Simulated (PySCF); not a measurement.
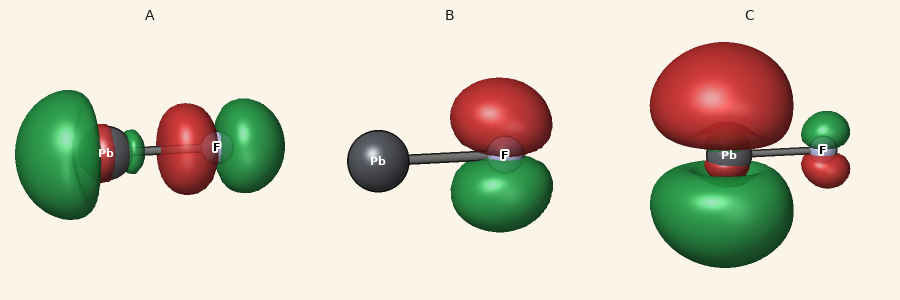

Figure. PbF (charge +1). Three frontier orbitals, each drawn at the value that holds 80 % of its norm (green and red are the two phases), in no order; of a degenerate pair one member is drawn.

Core potentials replace the inner electrons of Pb.

The calculation used PySCF, PBE0/aug-cc-pVDZ(-PP), non-relativistic Hamiltonian with scalar-relativistic core potentials where named, at a bond length of 2.004 Å.

Question: Name the orbitals and rank them from lowest to highest energy.

Answer: Orbital B: π, occupied, −16.40 eV; mainly on F (95 %).
Orbital A: σ, occupied, −16.17 eV; shared between the atoms (Pb 35 %, F 65 %).
Orbital C: π, empty, −9.11 eV; mainly on Pb (100 %).
